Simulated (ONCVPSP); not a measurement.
**How the qcut of the p channel shapes an ONCV potential for He**

One potential is built and tested. Then the qcut of the p channel is changed, to learn what it costs or gains.

Method: ONCVPSP 4.0.1, PBEsol, scalar-relativistic.

## (1) Settings

Typed settings, in words:

```json
{
 "element": "helium (He, Z = 2)",
 "type": "optimised norm-conserving Vanderbilt (ONCV)",
 "frozen core": "none",
 "valence charge": "2",
 "reference configuration": "1s2",
 "partial waves": "1s: rc 0.55 bohr, ncon 3, nbas 8, qcut 12.5 1/bohr, 2 projectors, debl 1.5 Ha; p scattering state at 0.46 Ha: rc 0.55 bohr, ncon 4, nbas 8, qcut 12.2 1/bohr, local",
 "local potential": "the p channel",
 "core correction": "not asked for"
}
```

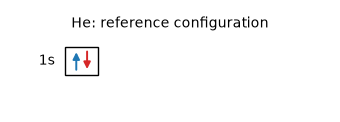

The outer shells as boxes. The arrows follow Hund's rule for the drawing; the calculation itself is spin-unpolarised.

The nodes and maxima of the atom's own shells, from an earlier all-electron run, set the scale for the radii.

All-electron outer shells of the reference configuration (PBEsol, scalar-relativistic, ld1.x):

```json
{"shell": "1s", "level (eV)": "-15.50", "outermost node (bohr)": "–", "outermost maximum (bohr)": "0.57"}
```

## (2) The first potential

Contents of He.dat:

```
# ATOM AND REFERENCE CONFIGURATION
# atsym  z   nc   nv     iexc    psfile
  He 2.00    0    1  -116133      upf
#
#   n    l    f
    1    0    2.00
#
# PSEUDOPOTENTIAL AND OPTIMIZATION
# lmax
    1
#
#   l,   rc,      ep,       ncon, nbas, qcut
    0    0.55    0.00    3    8   12.50
    1    0.55    0.46    4    8   12.20
#
# LOCAL POTENTIAL
# lloc, lpopt,  rc(5),   dvloc0
    1    5    0.55    0.00
#
# VANDERBILT-KLEINMAN-BYLANDER PROJECTORs
# l, nproj, debl
    0    2    1.50
    1    0    2.00
#
# MODEL CORE CHARGE
# icmod, fcfact, rcfact
    0    0.00    0.00
#
# LOG DERIVATIVE ANALYSIS
# epsh1, epsh2, depsh
   -2.00    5.00    0.02
#
# OUTPUT GRID
# rlmax, drl
    6.00    0.01
#
# TEST CONFIGURATIONS
# ncnf
    2
# nvcnf
#   n    l    f
    1
    1    0    1.00
#
    1
    1    0    1.50
#
```

Started as:

```sh
$ oncvpsp.x < He.dat > He.out
```

What the program wrote to He.out (without the consistency checks and plot data):

```text
ONCVPSP  (Optimized Norm-Conservinng Vanderbilt PSeudopotential)
scalar-relativistic version 4.0.1

#   n    l    f        energy (Ha)
    1    0    2.00    -5.6958129E-01

Reference configufation results
  iterations    21
  all-electron total energy (Ha)   -2.85785548D+00

Begin loop to  construct optimized pseudo wave functions
and semi-local pseudopoentials for all angular momenta

   Wellstate for l =  0  n =  2
     eigenvalue =   0.9304
     asymptotic potential =   1.4304
     half-point radius =  2.5412

Calculating optimized projector #   1

 for l=   0

    Fraction of norm inside rc  0.281133
    Optimizing pswf for qcut=  12.54 a_B^-1,  ecut=  78.57 Ha
    Residual kinetic energy error=  3.00D-04 Ha

    Energy error per electron        Cutoff
         Ha          eV             Ha
         0.01000     0.27211       41.80
         0.00100     0.02721       65.58
         0.00010     0.00272      158.99
         0.00001     0.00027      661.84

Calculating optimized projector #   2

 for l=   0

    Fraction of norm inside rc  0.081318
    Optimizing pswf for qcut=  12.54 a_B^-1,  ecut=  78.57 Ha
    Residual kinetic energy error=  1.18D-04 Ha

    Energy error per electron        Cutoff
         Ha          eV             Ha
         0.01000     0.27211       31.70
         0.00100     0.02721       57.49
         0.00010     0.00272       80.16
         0.00001     0.00027      379.61

   Wellstate for l =  1  n =  2
     eigenvalue =   0.4600
     asymptotic potential =   0.9600
     half-point radius =  3.6528

Calculating optimized projector #   1

 for l=   1

    Fraction of norm inside rc  0.002890
    Optimizing pswf for qcut=  12.23 a_B^-1,  ecut=  74.81 Ha
    Residual kinetic energy error=  1.92D-06 Ha

    Energy error per electron        Cutoff
         Ha          eV             Ha
         0.01000     0.27211        2.77
         0.00100     0.02721        9.10
         0.00010     0.00272       25.71
         0.00001     0.00027       52.22

Construct Vanderbilt / Kleinmman-Bylander projectors

B matrix Hermiticity error, ll=   0
   1   2    4.4858E-05

  Orthonormal projector coefficients -1.9641E+01 -3.6121E+00

Pseudoatom total energy   -2.855421

Diagnostic tests using Vanderbilt-Kleinman-Bylander pseudopotentials
  1 or more projectors used as specified by nproj input data

   l    rcore       rmatch      e in        delta e   norm test  slope test

   0   0.5513508   0.5680910  -0.5695813  -0.0001189   0.9999717   0.9782205
   0   0.5513508   0.5680910   0.9304187  -0.0003228   1.0000998   1.0000998

   1   0.5513508   0.5680910   0.4600000   0.0000244   1.0000005   1.0000005

 Testing for bound ghosts
   n   l    E NL Schr. Eq   E Basis Diag.   E Cutoff

   1   0       -0.569700       -0.246003    857.25

 Testing for highly-localized positive-energy ghosts
       l    <radius>/rc     E Basis Diag.   E Cutoff

Test configuration 0

   n   l     f        eae           eps        diff
   1   0  2.0000   -0.56958129   -0.56970019   -1.19D-04

    Total energies and differences
      AE_ref= -2.85785548D+00  AE_tst= -2.85785548D+00  dif=  0.00D+00
      PS_ref= -2.85542132D+00  PS_tst= -2.85542132D+00  dif=  1.33D-15
      PSP excitation error= -1.33D-15

Test configuration 1

   n   l     f        eae           eps        diff
   1   0  1.0000   -1.42014362   -1.41933229    8.11D-04

    Total energies and differences
      AE_ref= -2.85785548D+00  AE_tst= -1.88055741D+00  dif=  9.77D-01
      PS_ref= -2.85542132D+00  PS_tst= -1.87832034D+00  dif=  9.77D-01
      PSP excitation error=  1.97D-04

Test configuration 2

   n   l     f        eae           eps        diff
   1   0  1.5000   -0.96843876   -0.96831387    1.25D-04

    Total energies and differences
      AE_ref= -2.85785548D+00  AE_tst= -2.47585661D+00  dif=  3.82D-01
      PS_ref= -2.85542132D+00  PS_tst= -2.47340894D+00  dif=  3.82D-01
      PSP excitation error= -1.35D-05
```

Wall time 2.5 s (1 thread, shared host).

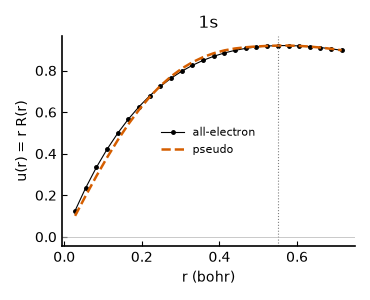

Bound waves of the atom and their pseudo partners (1s), with the matching radii dotted. The curves join 26 sampled radii.

## (3) Transferability, from the output's test configurations

Excitation and ionisation energies from 1s2, with the error of the potential.

| valence configuration | charge | ΔE all-electron (eV) | error AE − PS (meV) |
| --- | --- | --- | --- |
| 1s1 | +1 | 26.594 | +5.4 |
| 1s1.5 | +0.5 | 10.395 | -0.4 |

## (4) Does it scatter like the atom?

Taken from the files of the generation run. The phase is arctan(r·R′/R) of the radial function R, unwrapped, with energies in Ha. A pole is an energy at which the radial function vanishes at the test radius. The pseudo phase is shifted by a multiple of π to meet the all-electron one at the reference energy. Levels narrower than the energy grid can be missing from the poles. The last column is the largest difference on the grid between −0.5 and +0.5 Ha.

```tsv
channel	radius (bohr)	reference (Ha)	poles AE	poles PS	window around the reference with phases within 0.05 rad (Ha)	largest difference near zero (rad)
s	0.56	-0.57	none	none	the whole range	0.000
p	0.56	0.46	none	none	the whole range	0.000
```

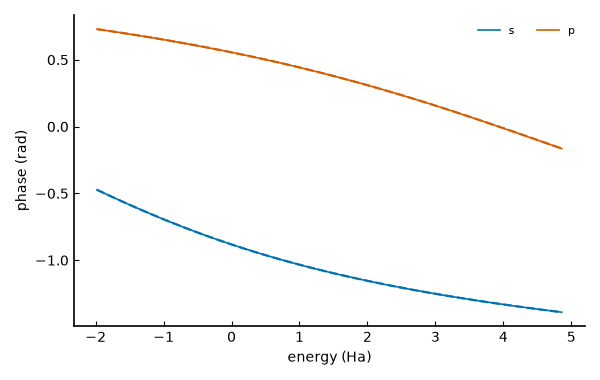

All-electron (solid) and pseudo (dashed) phases against energy.

## (5) Plane-wave cutoff and ghosts

Read off the output, the cutoffs (Ha) at which the residual kinetic energy of the hardest occupied pseudo-wave falls to 1 and 0.1 mHa per electron: 66 Ha and 159 Ha.

The program's own ghost test: no bound ghost flagged; no localised positive-energy state flagged.

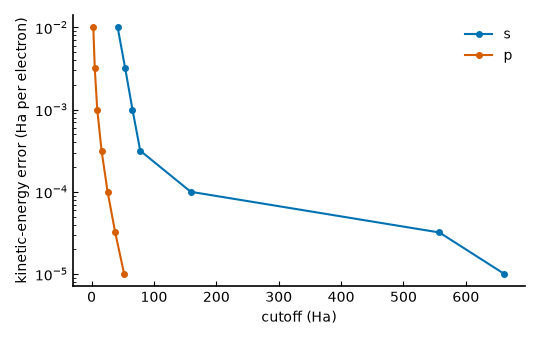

Convergence profile of the first projector's wave in each channel.

## (6) Now with qcut of the p channel (1/bohr) = 15.8

He.dat: that of step 2 with these lines changed.

```diff
@@ -13,3 +13,3 @@
     0    0.55    0.00    3    8   12.50
-    1    0.55    0.46    4    8   12.20
+    1    0.55    0.46    4    8   15.80
 #
```

Started as:

```sh
$ oncvpsp.x < He.dat > He.out
```

Output in He.out (without the consistency checks and plot data):

```text
ONCVPSP  (Optimized Norm-Conservinng Vanderbilt PSeudopotential)
scalar-relativistic version 4.0.1

[... all-electron levels as in step 2 ...]

Begin loop to  construct optimized pseudo wave functions
and semi-local pseudopoentials for all angular momenta

   Wellstate for l =  0  n =  2
     eigenvalue =   0.9304
     asymptotic potential =   1.4304
     half-point radius =  2.5412

Calculating optimized projector #   1

 for l=   0

    Fraction of norm inside rc  0.281133
    Optimizing pswf for qcut=  12.54 a_B^-1,  ecut=  78.57 Ha
    Residual kinetic energy error=  3.00D-04 Ha

    Energy error per electron        Cutoff
         Ha          eV             Ha
         0.01000     0.27211       41.80
         0.00100     0.02721       65.58
         0.00010     0.00272      158.99
         0.00001     0.00027      661.84

Calculating optimized projector #   2

 for l=   0

    Fraction of norm inside rc  0.081318
    Optimizing pswf for qcut=  12.54 a_B^-1,  ecut=  78.57 Ha
    Residual kinetic energy error=  1.18D-04 Ha

    Energy error per electron        Cutoff
         Ha          eV             Ha
         0.01000     0.27211       31.70
         0.00100     0.02721       57.49
         0.00010     0.00272       80.16
         0.00001     0.00027      379.61

   Wellstate for l =  1  n =  2
     eigenvalue =   0.4600
     asymptotic potential =   0.9600
     half-point radius =  3.6528

Calculating optimized projector #   1

 for l=   1

    Fraction of norm inside rc  0.002890
    Optimizing pswf for qcut=  15.80 a_B^-1,  ecut= 124.86 Ha
    Residual kinetic energy error=  8.99D-08 Ha

    Energy error per electron        Cutoff
         Ha          eV             Ha
         0.01000     0.27211        2.78
         0.00100     0.02721        9.13
         0.00010     0.00272       26.27
         0.00001     0.00027       56.58

Construct Vanderbilt / Kleinmman-Bylander projectors

B matrix Hermiticity error, ll=   0
   1   2    4.4858E-05

  Orthonormal projector coefficients -2.1032E+01 -2.2922E+00

Pseudoatom total energy   -2.855422

Diagnostic tests using Vanderbilt-Kleinman-Bylander pseudopotentials
  1 or more projectors used as specified by nproj input data

   l    rcore       rmatch      e in        delta e   norm test  slope test

   0   0.5513508   0.5680910  -0.5695813  -0.0001189   0.9999717   0.9782314
   0   0.5513508   0.5680910   0.9304187  -0.0003226   1.0001001   1.0001001

   1   0.5513508   0.5680910   0.4600000   0.0000244   1.0000005   1.0000005

 Testing for bound ghosts
   n   l    E NL Schr. Eq   E Basis Diag.   E Cutoff

   1   0       -0.569700       -0.246004    857.25

 Testing for highly-localized positive-energy ghosts
       l    <radius>/rc     E Basis Diag.   E Cutoff

Test configuration 0

   n   l     f        eae           eps        diff
   1   0  2.0000   -0.56958129   -0.56970015   -1.19D-04

    Total energies and differences
      AE_ref= -2.85785548D+00  AE_tst= -2.85785548D+00  dif=  0.00D+00
      PS_ref= -2.85542196D+00  PS_tst= -2.85542196D+00  dif=  2.66D-15
      PSP excitation error= -2.66D-15

Test configuration 1

   n   l     f        eae           eps        diff
   1   0  1.0000   -1.42014362   -1.41933221    8.11D-04

    Total energies and differences
      AE_ref= -2.85785548D+00  AE_tst= -1.88055741D+00  dif=  9.77D-01
      PS_ref= -2.85542196D+00  PS_tst= -1.87832107D+00  dif=  9.77D-01
      PSP excitation error=  1.97D-04

Test configuration 2

   n   l     f        eae           eps        diff
   1   0  1.5000   -0.96843876   -0.96831375    1.25D-04

    Total energies and differences
      AE_ref= -2.85785548D+00  AE_tst= -2.47585661D+00  dif=  3.82D-01
      PS_ref= -2.85542196D+00  PS_tst= -2.47340961D+00  dif=  3.82D-01
      PSP excitation error= -1.35D-05
```

Wall time 2.4 s (1 thread, shared host).

The tests as a table, with energies relative to 1s2.

| valence configuration | charge | ΔE all-electron (eV) | error AE − PS (meV) |
| --- | --- | --- | --- |
| 1s1 | +1 | 26.594 | +5.4 |
| 1s1.5 | +0.5 | 10.395 | -0.4 |

With this change the loose cutoff stays at 66 Ha, the largest test error stays at +5.4 meV and there is no bound ghost.

## (7) Comparison

Cutoffs, loose and tight: the cutoffs (Ha) at which the residual kinetic energy of the hardest occupied pseudo-wave falls to 1 and 0.1 mHa per electron; empty and scattering waves don't count. The number of plane waves in a given cell goes as the cutoff to the power 3/2; it is given for the loose cutoff, relative to the first potential. Test errors are all-electron less pseudo. The phase difference is the largest within 0.5 Ha of zero, over the channels with partial waves.

```tsv
qcut of the p channel (1/bohr)	outcome	cutoff, loose	cutoff, tight	plane waves, relative	bound ghosts	largest test error (meV)	phase difference near zero (rad)	swept channel's first wave, loose cutoff
12.2 (first)	generated	66 Ha	159 Ha	1.00	none	+5.4	0.000	9.1 Ha
15.8	generated	66 Ha	159 Ha	1.00	none	+5.4	0.000	9.1 Ha
```

In words: The loose cutoff is 66 Ha at 12.2 and 66 Ha at 15.8. The cutoff of the swept channel's first wave is 9.1 Ha at 12.2 and 9.1 Ha at 15.8. The largest test error is 5.4 meV at 12.2 and 5.4 meV at 15.8.

The first potential by itself. The worst unpolarised test, 1s1, is off by 5.4 meV on 26.6 eV; by total energies transferability rates as good. By its cutoff, 66 Ha for the looser tolerance, it is very hard. It is free of bound ghosts as far as tested.
